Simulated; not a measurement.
## Simulated STM of Re(0001)-(√3×√3)R30°-Ce, hcp site

Wanted: filled- and empty-state images of Re(0001)-(√3×√3)R30°-Ce, hcp site.

Calculated with an electronic-structure code; plane-wave DFT, LDA, built-in PAW, in the first sound run; inputs show where later runs differ.

### Step 1. Starting point

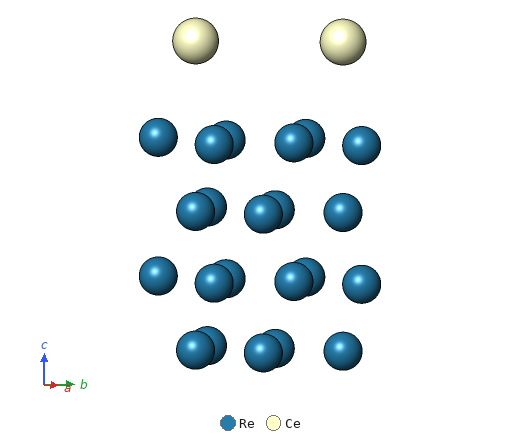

The cell as given, from the side, with the c axis up (rhenium blue, cerium light yellow). Some periodic images of atoms are drawn too.

The cell holds 13 atoms: 12 Re and 1 Ce. Its edges and angles: a = 4.780 Å, b = 4.780 Å, c = 26.937 Å, α = 90.0°, β = 90.0°, γ = 60.0°. Vacuum lies along c.

### Step 2. Relaxation

The structure is relaxed first, because levels and dipoles at a surface follow the positions of the outer atoms.

The input, input.yaml:

```yaml
crystal:
  lattice:
    - [4.7804602289, 0.0, 0.0]
    - [2.3902301144, 4.14, 0.0]
    - [0.0, 0.0, 26.9368537587]
  atoms:
    - { symbol: Re, position: [0.0, 0.33333333, 0.3155528139] }
    - { symbol: Re, position: [0.33333333, 0.66666667, 0.3155528139] }
    - { symbol: Re, position: [0.66666667, 0.0, 0.3155528139] }
    - { symbol: Re, position: [0.0, 0.0, 0.3982907616] }
    - { symbol: Re, position: [0.33333333, 0.33333333, 0.3982907616] }
    - { symbol: Re, position: [0.66666667, 0.66666667, 0.3982907616] }
    - { symbol: Re, position: [0.0, 0.33333333, 0.4810287094] }
    - { symbol: Re, position: [0.33333333, 0.66666667, 0.4810287094] }
    - { symbol: Re, position: [0.66666667, 0.0, 0.4810287094] }
    - { symbol: Re, position: [0.0, 0.0, 0.5637666572] }
    - { symbol: Re, position: [0.33333333, 0.33333333, 0.5637666572] }
    - { symbol: Re, position: [0.66666667, 0.66666667, 0.5637666572] }
    - { symbol: Ce, position: [0.6666666667, 1.0, 0.6844471861] }
kpoints:
  mp_grid: { grid: [7, 7, 1] }
hamiltonian:
  xc: lda
scf:
  occupations: { method: fermi_dirac, width: 0.1 }
  convergence: { dr2_threshold: 1.0e-08 }
efield:
  axis: 3
  dipole_correction: true
  ramp_position: 0.97
  ramp_width: 0.06
relax:
  f_tol: 0.015
  max_steps: 90
  constraints: [{ sites: [0, 1, 2, 3, 4, 5] }]
output:
  write_potential: true
  write_density: true
  volumetric_format: npy
```

Command:

```console
> dft run input.yaml --threads 4 --pin off --max-ram 12288MiB --backend cpu --events-out ev --progress --plain --runs-dir out
```

Numbers of over 12 decimals in the logs are rounded to 6 here.

What it wrote:

```text
Engine: dft, aarch64-unknown-linux-gnu
Pseudopotentials: kind: paw
Pseudopotential: Re, paw, valence charge 15, recommended cutoff 420 eV (normal), Re.paw
Pseudopotential: Ce, paw, valence charge 12, recommended cutoff 420 eV (normal), Ce.paw
Functional definition: SPW92
  exchange = slater_x
  correlation = pw_c
Crystal: 13 atoms, lattice volume = 533.110 Å³
Basis set: ecut = 420 eV, 10261 PW (Γ)
Bands: 116, of which v1, the nominal top of the filled ones, is band 96 counted from 1 (95 counted from 0)
Symmetry: 6 space group operations
Space group: P31m (ITA 157), of the structure as read, at distance tolerance 8.1e-5 Å
k-points: 8 of 49 (time reversal used)
Non-local potential: Re, projectors of the file, l = 0: 3, l = 1: 2, l = 2: 2, l = 3: 1
Non-local potential: Ce, projectors of the file, l = 0: 3, l = 1: 2, l = 2: 2, l = 3: 3
PAW form: soft (Blöchl's): semilocal exchange-correlation on the pseudo side does not see the compensation charge
PAW frozen core: Re, regenerated for the run's functional, and the local potential with it (the file was generated under x = pbe(κ = 0.804, μ = 0.219515), c = pbe(β = 0.066725))
PAW frozen core: Ce, regenerated for the run's functional, and the local potential with it (the file was generated under x = pbe(κ = 0.804, μ = 0.219515), c = pbe(β = 0.066725))
PAW one-centre angular grid: Re, 590 points (default); XC on 64 Gauss nodes
PAW one-centre angular grid: Ce, 590 points (default); XC on 64 Gauss nodes
Initial density: superposition of atomic densities (neutral atoms: chi_scale 0, normalization atom), corrected by the library's trained network
Initial wavefunctions: pseudopotential atomic-orbital guess
Functional: x = slater, c = lda
SCF iter   1: F=—  HF=-133680.150391 eV  |F-HF|=—  |Δ(HF+E_count)|=         —  Δρ=9.04e-3  dr2=3.06e0  ethr=1.77e-3  p=0.245 e·Å  D=8.32e-2 V/Å  ΔV_dip=-2.24 eV  dr2_dipole=1.41e-2  V_vac-E_F(+/−)=3.20/5.44 eV  ⟨swp⟩=8.8  Hψ=4278  notcnv=0
efield: sawtooth ramp at fractional position 0.9700 (set: `efield.ramp_position`, or a place that a band, a saddle search or an elastic batch's reference lends), width 0.0600; the density the first Hamiltonian is built on has a dipole p = 0.245 e·Å; the dipole correction subtracts the counter field D = 8.32e-2 V/Å, which shifts the + side's vacuum level by -2.24 eV against the − side's; the planar-averaged density in the ramp window peaks in size at 2.0e-5 e/Å³
preconditioner: auto → LDOS  [metal: Δε(μ)=0.081 eV  Ē_g=4.739 eV  σ=0.100 eV  W_gap=0.20  n_scr=108 (ndim 8)  ℏωp=15.6 eV  f_vac=0.497  D(μ)=21.32/eV (n_scr^D=166)  β→1.0]
SCF iter   2: F=—  HF=-133680.150310 eV  |F-HF|=—  |Δ(HF+E_count)|=   8.11e-5  Δρ=8.72e-3  dr2=5.58e0  ethr=1.59e-3  p=0.243 e·Å  D=8.24e-2 V/Å  ΔV_dip=-2.22 eV  dr2_dipole=2.14e0  V_vac-E_F(+/−)=3.09/5.31 eV  ⟨swp⟩=2.8  Hψ=1535  notcnv=0  recentre
SCF iter   3: F=—  HF=-133680.028483 eV  |F-HF|=—  |Δ(HF+E_count)|=   1.22e-1  Δρ=3.84e-3  dr2=1.28e-1  ethr=1.59e-3  p=0.238 e·Å  D=8.08e-2 V/Å  ΔV_dip=-2.18 eV  dr2_dipole=1.89e-2  V_vac-E_F(+/−)=3.17/5.35 eV  ⟨swp⟩=2.1  Hψ=1112  notcnv=0
SCF iter   4: F=—  HF=-133680.065717 eV  |F-HF|=—  |Δ(HF+E_count)|=   3.72e-2  Δρ=8.09e-3  dr2=6.37e-1  ethr=6.66e-5  p=0.241 e·Å  D=8.19e-2 V/Å  ΔV_dip=-2.21 eV  dr2_dipole=2.25e-1  V_vac-E_F(+/−)=3.16/5.36 eV  ⟨swp⟩=2.0  Hψ=1437  notcnv=0
SCF iter   5: F=—  HF=-133680.034094 eV  |F-HF|=—  |Δ(HF+E_count)|=   3.16e-2  Δρ=2.30e-3  dr2=3.19e-2  ethr=6.66e-5  p=0.241 e·Å  D=8.19e-2 V/Å  ΔV_dip=-2.21 eV  dr2_dipole=9.55e-3  V_vac-E_F(+/−)=3.14/5.35 eV  ⟨swp⟩=2.0  Hψ=985  notcnv=0
SCF iter   6: F=—  HF=-133680.030330 eV  |F-HF|=—  |Δ(HF+E_count)|=   3.76e-3  Δρ=4.62e-4  dr2=1.58e-3  ethr=1.66e-5  p=0.238 e·Å  D=8.09e-2 V/Å  ΔV_dip=-2.18 eV  dr2_dipole=4.38e-5  V_vac-E_F(+/−)=3.15/5.33 eV  ⟨swp⟩=2.0  Hψ=1281  notcnv=0
SCF iter   7: F=—  HF=-133680.030202 eV  |F-HF|=—  |Δ(HF+E_count)|=   1.28e-4  Δρ=1.25e-4  dr2=9.59e-5  ethr=8.22e-7  p=0.238 e·Å  D=8.09e-2 V/Å  ΔV_dip=-2.18 eV  dr2_dipole=3.03e-6  V_vac-E_F(+/−)=3.15/5.33 eV  ⟨swp⟩=2.1  Hψ=1319  notcnv=0
SCF iter   8: F=—  HF=-133680.030212 eV  |F-HF|=—  |Δ(HF+E_count)|=   1.01e-5  Δρ=6.86e-5  dr2=7.92e-5  ethr=5.00e-8  p=0.238 e·Å  D=8.08e-2 V/Å  ΔV_dip=-2.18 eV  dr2_dipole=3.03e-5  V_vac-E_F(+/−)=3.16/5.33 eV  ⟨swp⟩=3.1  Hψ=1803  notcnv=0
SCF iter   9: F=—  HF=-133680.030212 eV  |F-HF|=—  |Δ(HF+E_count)|=   4.66e-7  Δρ=1.04e-4  dr2=1.61e-4  ethr=4.13e-8  p=0.238 e·Å  D=8.08e-2 V/Å  ΔV_dip=-2.18 eV  dr2_dipole=4.86e-5  V_vac-E_F(+/−)=3.16/5.33 eV  ⟨swp⟩=2.2  Hψ=1215  notcnv=0
SCF iter  10: F=—  HF=-133680.030217 eV  |F-HF|=—  |Δ(HF+E_count)|=   4.90e-6  Δρ=6.67e-5  dr2=6.69e-5  ethr=4.13e-8  p=0.238 e·Å  D=8.07e-2 V/Å  ΔV_dip=-2.17 eV  dr2_dipole=1.94e-5  V_vac-E_F(+/−)=3.16/5.33 eV  ⟨swp⟩=1.2  Hψ=992  notcnv=0
SCF iter  11: F=—  HF=-133680.030209 eV  |F-HF|=—  |Δ(HF+E_count)|=   7.25e-6  Δρ=3.32e-5  dr2=1.65e-5  ethr=3.48e-8  p=0.238 e·Å  D=8.07e-2 V/Å  ΔV_dip=-2.17 eV  dr2_dipole=4.47e-6  V_vac-E_F(+/−)=3.16/5.33 eV  ⟨swp⟩=1.1  Hψ=938  notcnv=0
SCF iter  12: F=—  HF=-133680.031386 eV  |F-HF|=—  |Δ(HF+E_count)|=   1.18e-3  Δρ=4.68e-6  dr2=4.23e-7  ethr=8.60e-9  p=0.238 e·Å  D=8.07e-2 V/Å  ΔV_dip=-2.17 eV  dr2_dipole=1.49e-7  V_vac-E_F(+/−)=3.16/5.33 eV  ⟨swp⟩=1.5  Hψ=1085  notcnv=0
SCF iter  13: F=-133680.031386 eV  HF=-133680.031386 eV  |F-HF|=4.69e-9  |Δ(HF+E_count)|=   1.14e-8  Δρ=6.75e-7  dr2=5.42e-9  ethr=5.21e-12  p=0.238 e·Å  D=8.07e-2 V/Å  ΔV_dip=-2.17 eV  dr2_dipole=1.35e-10  V_vac-E_F(+/−)=3.16/5.33 eV  ⟨swp⟩=10.2  Hψ=8209  notcnv=0
SCF 1 converged in 13 iterations: F = -133680.031386 eV  dr2 = 5.42e-9
  greatest PAW one-centre occupation: 0.999 electrons in one spin orbital (limit 2), on the Re atom at site 4 (counted from 0), in its partial waves of l = 0
relax step   1: F+E_penalty+E_count = -133680.03138631 eV  Δ(F+E_penalty+E_count) = +0.000e0 eV  max|allowed force component| = 2.140e0 eV/Å  Δτ_max = 0.0000 Å  (13 SCF iters, accepted)
Initial density: handed on by an earlier stage of this run
Initial wavefunctions: those handed on with the density
iter 1 solved again at ethr=1.64e-3 eV; its pass at ethr=3.10e-3 eV (dr2=3.14e0 eV) is discarded
SCF iter   1: F=—  HF=-133680.888877 eV  |F-HF|=—  |Δ(HF+E_count)|=         —  Δρ=1.00e-2  dr2=3.30e0  ethr=1.64e-3  p=0.238 e·Å  D=8.07e-2 V/Å  ΔV_dip=-2.17 eV  dr2_dipole=2.46e-2  V_vac-E_F(+/−)=3.20/5.38 eV  ⟨swp⟩=1.4  Hψ=3231  notcnv=0
[...]
relax step   8: F+E_penalty+E_count = -133682.61154333 eV  Δ(F+E_penalty+E_count) = -2.781e-2 eV  max|allowed force component| = 1.387e-1 eV/Å  Δτ_max = 0.1049 Å  (13 SCF iters, accepted)
SCF iter   1: F=—  HF=-133682.613903 eV  |F-HF|=—  |Δ(HF+E_count)|=         —  Δρ=1.80e-3  dr2=2.84e-2  ethr=2.18e-4  p=0.268 e·Å  D=9.08e-2 V/Å  ΔV_dip=-2.45 eV  dr2_dipole=1.95e-3  V_vac-E_F(+/−)=2.90/5.35 eV  ⟨swp⟩=2.0  Hψ=1381  notcnv=0
efield: sawtooth ramp at fractional position 0.9700 (set: `efield.ramp_position`, or a place that a band, a saddle search or an elastic batch's reference lends), width 0.0600; the density the first Hamiltonian is built on has a dipole p = 0.268 e·Å; the dipole correction subtracts the counter field D = 9.08e-2 V/Å, which shifts the + side's vacuum level by -2.45 eV against the − side's; the planar-averaged density in the ramp window peaks in size at 8.0e-7 e/Å³
preconditioner: auto → LDOS  [metal: Δε(μ)=0.006 eV  Ē_g=4.979 eV  σ=0.100 eV  W_gap=0.01  n_scr=108 (ndim 8)  ℏωp=15.6 eV  f_vac=0.554  D(μ)=13.96/eV (n_scr^D=96)  β→1.0]
SCF iter   2: F=—  HF=-133682.614779 eV  |F-HF|=—  |Δ(HF+E_count)|=   8.77e-4  Δρ=9.89e-4  dr2=1.34e-2  ethr=1.48e-5  p=0.268 e·Å  D=9.10e-2 V/Å  ΔV_dip=-2.45 eV  dr2_dipole=1.84e-3  V_vac-E_F(+/−)=2.90/5.35 eV  ⟨swp⟩=2.0  Hψ=1456  notcnv=0
SCF iter   3: F=—  HF=-133682.612750 eV  |F-HF|=—  |Δ(HF+E_count)|=   2.03e-3  Δρ=1.84e-4  dr2=8.91e-4  ethr=6.95e-6  p=0.268 e·Å  D=9.10e-2 V/Å  ΔV_dip=-2.45 eV  dr2_dipole=3.45e-4  V_vac-E_F(+/−)=2.90/5.35 eV  ⟨swp⟩=2.5  Hψ=1322  notcnv=0
SCF iter   4: F=—  HF=-133682.612692 eV  |F-HF|=—  |Δ(HF+E_count)|=   5.83e-5  Δρ=1.09e-4  dr2=1.95e-4  ethr=4.64e-7  p=0.268 e·Å  D=9.11e-2 V/Å  ΔV_dip=-2.45 eV  dr2_dipole=9.24e-6  V_vac-E_F(+/−)=2.89/5.35 eV  ⟨swp⟩=2.6  Hψ=1435  notcnv=0
SCF iter   5: F=—  HF=-133682.612659 eV  |F-HF|=—  |Δ(HF+E_count)|=   3.29e-5  Δρ=2.88e-5  dr2=1.11e-5  ethr=1.01e-7  p=0.269 e·Å  D=9.12e-2 V/Å  ΔV_dip=-2.46 eV  dr2_dipole=4.59e-6  V_vac-E_F(+/−)=2.89/5.35 eV  ⟨swp⟩=2.0  Hψ=1336  notcnv=0
SCF iter   6: F=—  HF=-133682.613836 eV  |F-HF|=—  |Δ(HF+E_count)|=   1.18e-3  Δρ=1.55e-5  dr2=3.73e-6  ethr=5.80e-9  p=0.269 e·Å  D=9.12e-2 V/Å  ΔV_dip=-2.46 eV  dr2_dipole=9.98e-7  V_vac-E_F(+/−)=2.89/5.35 eV  ⟨swp⟩=2.0  Hψ=1659  notcnv=0
SCF iter   7: F=—  HF=-133682.613838 eV  |F-HF|=—  |Δ(HF+E_count)|=   1.30e-6  Δρ=5.51e-6  dr2=4.41e-7  ethr=1.94e-9  p=0.269 e·Å  D=9.13e-2 V/Å  ΔV_dip=-2.46 eV  dr2_dipole=8.73e-9  V_vac-E_F(+/−)=2.89/5.35 eV  ⟨swp⟩=2.0  Hψ=1348  notcnv=0
SCF iter   8: F=—  HF=-133682.613838 eV  |F-HF|=—  |Δ(HF+E_count)|=   2.72e-8  Δρ=1.69e-6  dr2=6.09e-8  ethr=2.30e-10  p=0.269 e·Å  D=9.13e-2 V/Å  ΔV_dip=-2.46 eV  dr2_dipole=4.42e-9  V_vac-E_F(+/−)=2.89/5.35 eV  ⟨swp⟩=2.2  Hψ=1289  notcnv=0
SCF iter   9: F=-133682.613838 eV  HF=-133682.613838 eV  |F-HF|=6.26e-9  |Δ(HF+E_count)|=  9.31e-10  Δρ=5.04e-7  dr2=5.70e-9  ethr=5.21e-12  p=0.269 e·Å  D=9.14e-2 V/Å  ΔV_dip=-2.46 eV  dr2_dipole=1.86e-9  V_vac-E_F(+/−)=2.89/5.35 eV  ⟨swp⟩=10.9  Hψ=7391  notcnv=0
SCF 9 converged in 9 iterations: F = -133682.613838 eV  dr2 = 5.70e-9
relax step   9: F+E_penalty+E_count = -133682.61383750 eV  Δ(F+E_penalty+E_count) = -2.294e-3 eV  max|allowed force component| = 1.473e-2 eV/Å  Δτ_max = 0.0148 Å  (9 SCF iters, accepted)
NSCF: frozen V_eff on 8 k-points
the band table was solved once a step of the walk had ended and its energy, with any forces and stress, was formed, with the checks that follow a solve (4262 applications of the Hamiltonian). They found nothing against the state; the energy, forces and stress were not computed again (output.eigenvalues in the input reference)
WARN: The output density's exchange-correlation potential varies sharply where the density is thin. Do not read a vacuum level from v_tot or v_xc, or from such a field of the output density. On a cell that repeats whose density bears no net charge and no dipole along the vacuum's axis use v_es (v_loc + v_h of the components); under efield.dipole_correction with no amplitude use v_es + v_field, which holds any externa [...]
SCF converged after 9 iterations
Free energy (F): -133682.613838 eV
Harris-Foulkes:  -133682.613838 eV  (|F-HF|=6.26e-9)
Internal energy: -133682.137269 eV  (E = F + TS)
E sigma→0 (E₀):  -133682.375553 eV
Entropy (-TS):   -0.476569 eV (-36.659 meV/atom)
Fermi energy:    6.280351 eV
Dipole field:    D = 0.091388 V/Å  (p = 0.269244 e·Å, saw-weighted, corrected)
Work function:   Φ+ = 2.8880 eV   Φ− = 5.3497 eV
Levels:          The Fermi level and band energies are counted from a zero that moves with the ramp; work functions are not
--- Per-component energies (eV) ---
  E_band       = -4149.231976
  E_kinetic    = 6863.092045
  E_local      = -328807.047185  (includes V_loc(G=0)·N_el)
  E_nonlocal   = 625.377093
  E_hartree    = 161396.742561
  E_xc         = -5023.266597
  E_vxc        = -3892.567192  (∫ρ·V_xc dr)
  E_paw        = -106128.296419  (= ΣΔE_a)
  E_vpaw       = -1754.713821  (= ΣTr[D̂ρ^β])
  E_aug_tail   = -0.000929  (compensation charges beyond the density's cutoff)
  E_efield     = 0.012303  (sawtooth field / dipole correction)
  E_vefield    = 23.183968  (∫n·V_field dr)
  E_ewald      = 137386.985597
  E_core_change = 4.264264  (= ΣΔE_core)
  E_smearing   = -0.476569  (= −TS)
  E_closure    = 0.000000  (closes the sum)
  Σ components = -133682.613838   (vs F -133682.613838, Δ=0.00e0)
--- Forces (eV/Å), atoms counted from 1 ---
  atom   1  Re     0.00000000    -0.00000000     1.69813276
  atom   2  Re     0.00000000    -0.00000000     1.69813276
  atom   3  Re     0.00000000    -0.00000000     1.45923026
  atom   4  Re    -0.10350382    -0.00000000    -1.62023323
  atom   5  Re     0.05175191    -0.08963694    -1.62023323
  atom   6  Re     0.05175191     0.08963694    -1.62023323
  atom   7  Re     0.00000000     0.00000000     0.00529774
  atom   8  Re     0.00000000     0.00000000     0.00529774
  atom   9  Re     0.00000000     0.00000000     0.01473329
  atom  10  Re    -0.01000136    -0.00000000    -0.01119311
  atom  11  Re     0.00500068    -0.00866143    -0.01119311
  atom  12  Re     0.00500068     0.00866143    -0.01119311
  atom  13  Ce     0.00000000    -0.00000000     0.01326602
  max |Σ_I F_I| component: 1.88e-4 eV/Å
--- Band table (eV; the first three rows and the last of 8) ---
  k-point 0: bands = [... 92 lower, 5.2409, 5.3525, 5.9958, 5.9958, 6.2644, 6.2644, 6.4244, 6.7042, ... 16 higher]
  k-point 1: bands = [... 92 lower, 5.4425, 5.4630, 5.7973, 5.8997, 6.0338, 6.2297, 6.2703, 6.6450, ... 16 higher]
  k-point 2: bands = [... 92 lower, 5.6827, 5.8354, 5.9016, 6.0498, 6.2134, 6.3637, 6.4797, 6.5248, ... 16 higher]
  k-point 7: bands = [... 92 lower, 5.9449, 5.9605, 6.2718, 6.4405, 6.5702, 6.6824, 6.7108, 6.7229, ... 16 higher]
--- Relaxed structure (9 steps of the walk, 9 accepted, 0 SCFs on fresh bases) ---
  F+E_penalty+E_count = -133682.61383750 eV   max|allowed force component| = 1.473e-2 eV/Å
  atoms:
    - { symbol: Re, position: [0.0, 0.333333, 0.3155528139] }
    - { symbol: Re, position: [0.333333, 0.666667, 0.3155528139] }
    - { symbol: Re, position: [0.666667, 0.0, 0.3155528139] }
    - { symbol: Re, position: [-1.6666667277056908e-9, 0.0, 0.3982907616] }
    - { symbol: Re, position: [0.333333, 0.333333, 0.3982907616] }
    - { symbol: Re, position: [0.666667, 0.666667, 0.3982907616] }
    - { symbol: Re, position: [0.0, 0.333333, 0.479742] }
    - { symbol: Re, position: [0.333333, 0.666667, 0.479742] }
    - { symbol: Re, position: [0.666667, -4.848879606047079e-19, 0.483354] }
    - { symbol: Re, position: [0.010758, 1.3344923319276066e-18, 0.559457] }
    - { symbol: Re, position: [0.322575, 0.344092, 0.559457] }
    - { symbol: Re, position: [0.666667, 0.655908, 0.559457] }
    - { symbol: Ce, position: [0.666667, 1.0, 0.637589] }
```

Run time: 3.2 min. Hardware: 4 threads of Arm Neoverse V1, shared host; peak memory 1.5 GiB.

This run has no spin polarisation, although Ce can carry a moment.

Relaxation path:

```csv
step,energy less that of the first step (eV),largest force component (eV/Å)
1,0.0000,2.1401
2,-0.6289,2.2165
3,-1.0983,2.3455
4,-1.5651,2.3117
5,-2.0048,2.0064
6,-2.3457,1.2841
7,-2.5523,0.3956
8,-2.5802,0.1387
9,-2.5825,0.0147
```

Forces are held to the 6 operations that the run works with; a distortion that breaks them can't arise in this run.

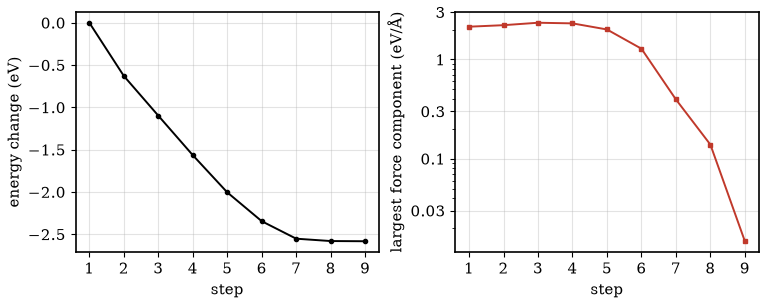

Energy and largest force along the relaxation.

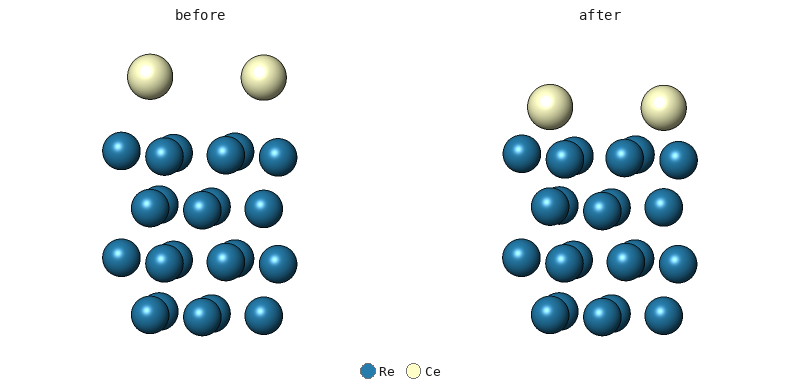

The structure before and after the relaxation, drawn at the same scale.

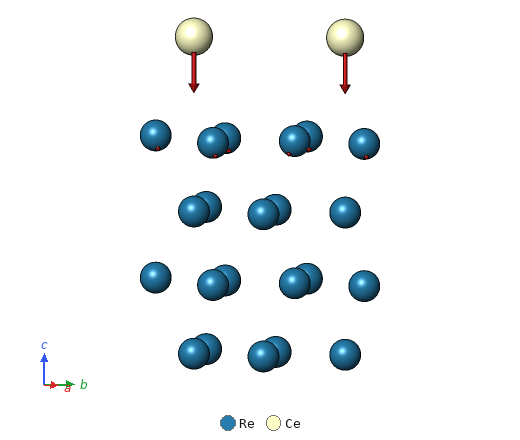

Displacements in the relaxation, scaled; the longest in the cell stands for 1.26 Å. Some periodic images of atoms are drawn too.

The atoms that moved most (Å):

```csv
atom,dx,dy,dz,length
Ce13,0.000,0.000,-1.262,1.262
Re12,-0.026,-0.045,-0.116,0.127
Re11,-0.026,0.045,-0.116,0.127
Re10,0.051,0.000,-0.116,0.127
Re9,0.000,0.000,0.063,0.063
Re7,0.000,0.000,-0.035,0.035
Re8,0.000,0.000,-0.035,0.035
```

The relaxed structure:

```cif
data_structure
_symmetry_space_group_name_H-M 'P 1'
_symmetry_Int_Tables_number 1
_cell_length_a 4.7805
_cell_length_b 4.7805
_cell_length_c 26.9369
_cell_angle_alpha 90.000
_cell_angle_beta 90.000
_cell_angle_gamma 60.000
_cell_volume 533.11
loop_
_atom_site_label
_atom_site_type_symbol
_atom_site_fract_x
_atom_site_fract_y
_atom_site_fract_z
_atom_site_occupancy
Re1 Re 0.00000 0.33333 0.31555 1
Re2 Re 0.33333 0.66667 0.31555 1
Re3 Re 0.66667 0.00000 0.31555 1
Re4 Re 0.00000 0.00000 0.39829 1
Re5 Re 0.33333 0.33333 0.39829 1
Re6 Re 0.66667 0.66667 0.39829 1
Re7 Re 0.00000 0.33333 0.47974 1
Re8 Re 0.33333 0.66667 0.47974 1
Re9 Re 0.66667 0.00000 0.48335 1
Re10 Re 0.01076 0.00000 0.55946 1
Re11 Re 0.32257 0.34409 0.55946 1
Re12 Re 0.66667 0.65591 0.55946 1
Ce13 Ce 0.66667 0.00000 0.63759 1
```

This step gave:

| Property | Result |
| --- | --- |
| energy at zero smearing | -133682.3756 eV |
| work function, upper face | 2.888 eV |
| work function, lower face | 5.350 eV |
| dipole along the normal | 0.2692 e·Å |
| step between the vacuum levels | -2.462 eV |

The relaxation took 9 steps and lowered the energy by 2.6 eV; the largest force on the free atoms ends at 0.015 eV/Å.

The work function of the upper face is 2.89 eV.

[end of part 1 of 4]

[Logs are printed without paths, hosts, clocks, repeated set-up lines and the standing remarks that a program may print on its own settings, such as how far it seeks lower states.]

[Hosts, paths, dates, database ids (printed as entryN), source tags and the programs' standing remarks are cut or masked in the printed files.]
